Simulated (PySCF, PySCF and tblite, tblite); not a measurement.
# 2,2-dimethylpyrrolidine (C6H13N): a path driven as ring inversion, and NMR exchange, part 2 of 2

PySCF and tblite. Atoms count from 0. Earlier steps stand in the parts before.

### 11 Shieldings, end: PBE0/pcSseg-1

The job: settings as JSON, then the geometry in Å.

```
{"job": {"kind": "nmr", "xc": "PBE0", "basis": "pcSseg-1", "pop": false}, "charge": 0, "multiplicity": 1}
C     -1.685090     0.466691     0.703178
C     -0.526187     0.042533    -0.206542
C     -1.020565    -0.084906    -1.650772
C      0.653066     1.036719    -0.099400
C      1.881287     0.156186     0.130309
C      1.289393    -1.018142     0.900325
N      0.046858    -1.246845     0.192133
H     -2.514320    -0.232858     0.611509
H     -2.040002     1.458044     0.430758
H     -1.363217     0.488670     1.743446
H     -1.442027     0.855689    -1.996884
H     -1.782811    -0.857236    -1.716637
H     -0.193969    -0.366356    -2.296794
H      0.746541     1.650426    -0.993087
H      0.505203     1.698562     0.755235
H      2.673028     0.665833     0.675983
H      2.274909    -0.197833    -0.822065
H      1.910517    -1.915871     0.858616
H      1.148221    -0.742633     1.960246
H     -0.609415    -1.815465     0.712780
```

Standard output:

```text
coarse grid: 15640 points
cycle   1  E = -290.7225959668  dE =  7.525e-01  |g| = 4.743e-01  |ddm| = 3.790e+00
cycle   2  E = -290.7090729320  dE =  1.352e-02  |g| = 5.445e-01  |ddm| = 9.918e-01
cycle   3  E = -290.7819833731  dE = -7.291e-02  |g| = 5.702e-02  |ddm| = 5.622e-01
cycle   4  E = -290.7825064419  dE = -5.231e-04  |g| = 2.637e-02  |ddm| = 7.106e-02
cycle   5  E = -290.7826561293  dE = -1.497e-04  |g| = 4.545e-03  |ddm| = 2.712e-02
cycle   6  E = -290.7826601491  dE = -4.020e-06  |g| = 1.238e-03  |ddm| = 5.117e-03
final grid: 148080 points
cycle   7  E = -290.8254135228  dE = -5.506e-05  |g| = 1.001e-02  |ddm| = 3.640e-02
cycle   8  E = -290.8254007944  dE =  1.273e-05  |g| = 1.239e-02  |ddm| = 2.159e-02
cycle   9  E = -290.8254396337  dE = -3.884e-05  |g| = 8.054e-04  |ddm| = 1.228e-02
cycle  10  E = -290.8254397613  dE = -1.276e-07  |g| = 2.653e-04  |ddm| = 9.248e-04
cycle  11  E = -290.8254397766  dE = -1.533e-08  |g| = 5.420e-05  |ddm| = 2.539e-04
cycle  12  E = -290.8254397771  dE = -4.901e-10  |g| = 2.501e-05  |ddm| = 6.951e-05
converged SCF energy = -290.8254397771

GIAO shielding tensors (ppm)
atom      isotropic    diamagn.    paramagn.     s11        s22        s33       span
  0 C      154.830     247.281     -92.451    134.705    144.951    184.834     50.129
  1 C      128.943     243.851    -114.907    103.425    124.916    158.489     55.063
  2 C      151.179     245.389     -94.210    134.213    136.873    182.451     48.238
  3 C      144.568     248.651    -104.083    122.829    138.901    171.974     49.145
  4 C      156.795     248.243     -91.448    132.194    164.382    173.810     41.616
  5 C      135.808     245.980    -110.172    107.245    135.666    164.514     57.269
  6 N      187.149     321.735    -134.586    128.135    187.235    246.077    117.942
  7 H       30.758      31.194      -0.436     27.150     28.165     36.959      9.809
  8 H       30.492      30.726      -0.235     26.524     28.119     36.832     10.308
  9 H       30.540      31.389      -0.850     26.445     29.105     36.069      9.624
 10 H       30.723      30.687       0.036     26.894     27.932     37.342     10.448
 11 H       30.578      30.584      -0.006     27.066     28.378     36.291      9.225
 12 H       30.408      30.625      -0.217     26.404     29.123     35.698      9.294
 13 H       30.081      31.947      -1.866     26.208     28.764     35.270      9.062
 14 H       30.249      32.383      -2.134     25.467     29.812     35.468     10.001
 15 H       30.061      29.568       0.493     25.664     26.883     37.635     11.970
 16 H       29.755      30.542      -0.787     25.492     27.115     36.658     11.166
 17 H       28.476      28.943      -0.467     23.780     25.901     35.746     11.965
 18 H       28.505      30.582      -2.077     23.658     26.469     35.388     11.730
 19 H       31.551      35.017      -3.466     23.254     31.292     40.106     16.852
```

Wall time 24 s (1 thread of Arm Neoverse V1, shared host); peak memory 0.87 GiB.

This run: HOMO -6.10 eV, LUMO 1.32 eV; dipole 1.02 D.

### 12 Single-point energy, saddle of leg 1: PBE0/pcSseg-1

The job: settings as JSON, then the geometry in Å.

```
{"job": {"kind": "sp", "xc": "PBE0", "basis": "pcSseg-1", "pop": false}, "charge": 0, "multiplicity": 1}
C     -1.418726     0.577967     0.811442
C     -0.504624     0.025860    -0.292799
C     -1.286324    -0.068810    -1.604117
C      0.761411     0.882128    -0.438056
C      1.692076     0.336057     0.641993
C      1.335540    -1.155901     0.692080
N      0.039129    -1.288897     0.035259
H     -2.276895    -0.078002     0.949547
H     -1.784193     1.567135     0.545547
H     -0.884449     0.648305     1.756316
H     -1.593111     0.920404    -1.934592
H     -2.172761    -0.684223    -1.471526
H     -0.665577    -0.524113    -2.370458
H      1.197200     0.713038    -1.422765
H      0.556828     1.944413    -0.320689
H      1.482542     0.812678     1.600636
H      2.742061     0.498737     0.406613
H      2.066448    -1.747584     0.127257
H      1.328731    -1.531510     1.721317
H     -0.615307    -1.847683     0.566993
```

Standard output:

```text
coarse grid: 15640 points
cycle   1  E = -290.7222869078  dE =  7.475e-01  |g| = 4.723e-01  |ddm| = 3.788e+00
cycle   2  E = -290.7102309793  dE =  1.206e-02  |g| = 5.369e-01  |ddm| = 9.709e-01
cycle   3  E = -290.7811659075  dE = -7.093e-02  |g| = 5.659e-02  |ddm| = 5.440e-01
cycle   4  E = -290.7816874407  dE = -5.215e-04  |g| = 2.548e-02  |ddm| = 6.960e-02
cycle   5  E = -290.7818270327  dE = -1.396e-04  |g| = 4.797e-03  |ddm| = 2.605e-02
cycle   6  E = -290.7818316057  dE = -4.573e-06  |g| = 1.224e-03  |ddm| = 5.583e-03
final grid: 148080 points
cycle   7  E = -290.8245654389  dE = -5.384e-05  |g| = 1.024e-02  |ddm| = 3.950e-02
cycle   8  E = -290.8245524744  dE =  1.296e-05  |g| = 1.261e-02  |ddm| = 2.188e-02
cycle   9  E = -290.8245927047  dE = -4.023e-05  |g| = 7.913e-04  |ddm| = 1.255e-02
cycle  10  E = -290.8245928272  dE = -1.226e-07  |g| = 2.620e-04  |ddm| = 9.384e-04
cycle  11  E = -290.8245928424  dE = -1.517e-08  |g| = 5.070e-05  |ddm| = 2.348e-04
cycle  12  E = -290.8245928428  dE = -4.248e-10  |g| = 2.383e-05  |ddm| = 6.915e-05
converged SCF energy = -290.8245928428
```

Wall time 12 s (1 thread of Arm Neoverse V1, shared host); peak memory 0.64 GiB.

In short: HOMO -5.99 eV, LUMO 1.20 eV; dipole 1.11 D.

Single-point energy, minimum 1: PBE0/pcSseg-1:

The job: settings as JSON, then the geometry in Å.

```
{"job": {"kind": "sp", "xc": "PBE0", "basis": "pcSseg-1", "pop": false}, "charge": 0, "multiplicity": 1}
C     -1.390406     0.518217     0.827620
C     -0.494007     0.025001    -0.319047
C     -1.301630    -0.033656    -1.615027
C      0.759702     0.899737    -0.453841
C      1.719246     0.338941     0.598650
C      1.274831    -1.122790     0.780563
N      0.096551    -1.281220    -0.059940
H     -2.224325    -0.167000     0.973075
H     -1.792057     1.502846     0.600288
H     -0.828912     0.579681     1.756862
H     -1.622557     0.963471    -1.905629
H     -2.181597    -0.659278    -1.485062
H     -0.693515    -0.457677    -2.409052
H      1.179079     0.764788    -1.450499
H      0.545640     1.955943    -0.303290
H      1.622646     0.886450     1.536668
H      2.756288     0.409489     0.276411
H      2.041864    -1.824984     0.437142
H      1.078991    -1.338585     1.840644
H     -0.570060    -1.940868     0.322010
```

Standard output:

```text
coarse grid: 15640 points
cycle   1  E = -290.7231745089  dE =  7.484e-01  |g| = 4.710e-01  |ddm| = 3.798e+00
cycle   2  E = -290.7106512432  dE =  1.252e-02  |g| = 5.374e-01  |ddm| = 9.769e-01
cycle   3  E = -290.7817275384  dE = -7.108e-02  |g| = 5.721e-02  |ddm| = 5.499e-01
cycle   4  E = -290.7822640161  dE = -5.365e-04  |g| = 2.552e-02  |ddm| = 7.089e-02
cycle   5  E = -290.7824042123  dE = -1.402e-04  |g| = 4.715e-03  |ddm| = 2.574e-02
cycle   6  E = -290.7824086129  dE = -4.401e-06  |g| = 1.252e-03  |ddm| = 5.512e-03
final grid: 148080 points
cycle   7  E = -290.8251068109  dE = -5.227e-05  |g| = 1.010e-02  |ddm| = 3.936e-02
cycle   8  E = -290.8250936722  dE =  1.314e-05  |g| = 1.253e-02  |ddm| = 2.196e-02
cycle   9  E = -290.8251333412  dE = -3.967e-05  |g| = 7.985e-04  |ddm| = 1.263e-02
cycle  10  E = -290.8251334659  dE = -1.247e-07  |g| = 2.591e-04  |ddm| = 9.308e-04
cycle  11  E = -290.8251334806  dE = -1.471e-08  |g| = 5.240e-05  |ddm| = 2.442e-04
cycle  12  E = -290.8251334811  dE = -4.504e-10  |g| = 2.416e-05  |ddm| = 6.676e-05
converged SCF energy = -290.8251334811
```

It took 12 s on 1 thread of Arm Neoverse V1, shared host; peak memory 0.64 GiB.

In short: HOMO -6.05 eV, LUMO 1.19 eV; dipole 1.00 D.

### 13 Barriers, rates and exchange

The job: settings as JSON, then the geometry in Å.

```
{"job": {"smiles": "CC1(C)CCCN1", "charge": 0, "mult": 1, "motion": "ring", "what": "5-membered ring", "atoms": [1, 3, 4, 5, 6], "ring": [1, 3, 4, 5, 6], "study": "path", "level": {"kind": "nmr", "xc": "PBE0", "basis": "pcSseg-1"}, "fields": [200, 400, 700], "first": 2, "seed": 785, "kind": "path"}, "charge": 0, "multiplicity": 1}
C     -1.678220     0.704352     0.667437
C     -0.552858     0.063346    -0.142141
C     -1.049138    -0.245066    -1.557470
C      0.709291     0.974501    -0.185455
C      1.784372     0.198756     0.577633
C      1.315875    -1.250161     0.398761
N     -0.133844    -1.201222     0.480386
H     -2.513104     0.012599     0.757400
H     -2.030033     1.609218     0.177442
H     -1.332578     0.965023     1.666962
H     -1.317765     0.671907    -2.076485
H     -1.920091    -0.893087    -1.508989
H     -0.274813    -0.757255    -2.121587
H      1.019939     1.130404    -1.218296
H      0.511802     1.948186     0.260046
H      1.772487     0.464043     1.637074
H      2.786152     0.369656     0.189016
H      1.590485    -1.608823    -0.598407
H      1.725752    -1.936909     1.139004
H     -0.418856    -1.208792     1.454631
```

Standard output:

```text
stationary points (kcal/mol above the start)
  n  kind          group   xTB      DFT    lowest mode
  0  minimum      C1       0.00     0.00      52.1
  1  saddle       C1       0.62     0.30     -51.8
  2  intermediate C1       0.58    -0.05      56.9
  3  saddle       C1       0.74     0.01     -66.5
  4  minimum      C1       0.11    -0.20      58.2

GFN2-xTB energies: T/K, barrier G, reaction G (kcal/mol), k forward, k back (1/s)
 150.00     0.61    -0.18      3e+11   1.62e+11
 200.00     0.68    -0.19   5.21e+11   3.25e+11
 250.00     0.76    -0.19   7.47e+11   5.05e+11
 298.15     0.85    -0.20   9.59e+11    6.8e+11
 350.00     0.95    -0.21   1.18e+12   8.64e+11
 400.00     1.06    -0.23   1.37e+12   1.03e+12
 500.00     1.29    -0.25   1.74e+12   1.35e+12

PBE0/pcSseg-1 + D3(BJ) energies: T/K, barrier G, reaction G (kcal/mol), k forward, k back (1/s)
 150.00    -0.01    -0.49   1.91e+12   3.68e+11
 200.00     0.04    -0.50   2.07e+12   5.95e+11
 250.00     0.11    -0.50   2.24e+12   8.15e+11
 298.15     0.18    -0.51    2.4e+12   1.01e+12
 350.00     0.26    -0.52   2.57e+12   1.21e+12
 400.00     0.34    -0.53   2.72e+12   1.39e+12
 500.00     0.53    -0.56      3e+12   1.71e+12
```

Barriers by level (kcal/mol; entropies in cal/(mol K)). Zero-point and thermal terms come from xTB in every row. ΔG‡ leaves symmetry out; the rate counts one path and all 2 saddles; effective ΔG‡, where given, is the barrier that would give that rate by Eyring's equation alone:

```
                 level   ΔE‡  with zero-point    ΔH‡   ΔS‡  ΔG‡ (298 K)  ΔE of reaction  k at 298 K (1/s)  effective ΔG‡
              GFN2-xTB  0.74             0.45   0.03  -2.7         0.85            0.11           9.6e+11           1.11
PBE0/pcSseg-1 + D3(BJ)  0.30            -0.15  -0.51  -2.3         0.18           -0.20                 –              –
```

Where the barrier is not positive, the rates in the log have no meaning.

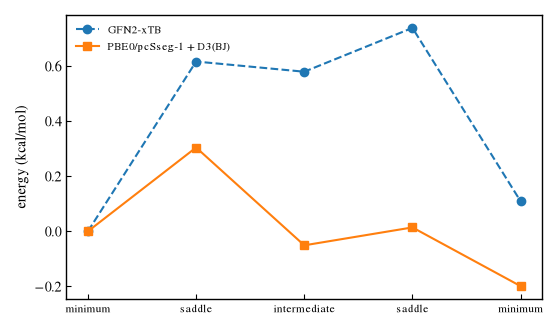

The xTB stationary points, at both levels.

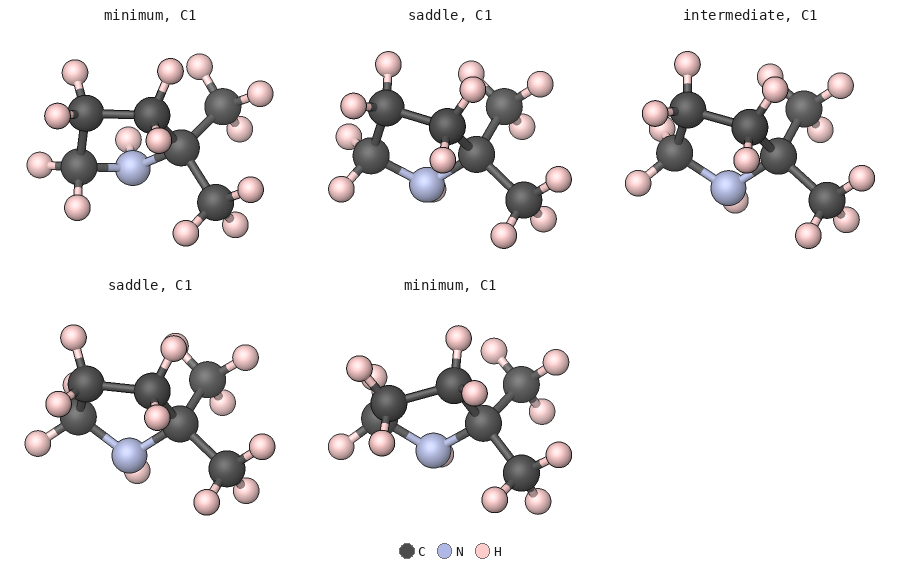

The stationary points in order.

### 14 Outcome

This closing draws on all 2 parts.

```
                              quantity                                                     value
                    barrier (GFN2-xTB)                                          ΔE‡ 0.7 kcal/mol
xTB's saddle at PBE0/pcSseg-1 + D3(BJ)  0.3 kcal/mol from the start, -0.1 with zero-point energy
```

In words: On the xTB geometries PBE0/pcSseg-1 + D3(BJ) finds no proper saddle: the small barrier vanishes once zero-point energy is added. No rate or coalescence follows from it.
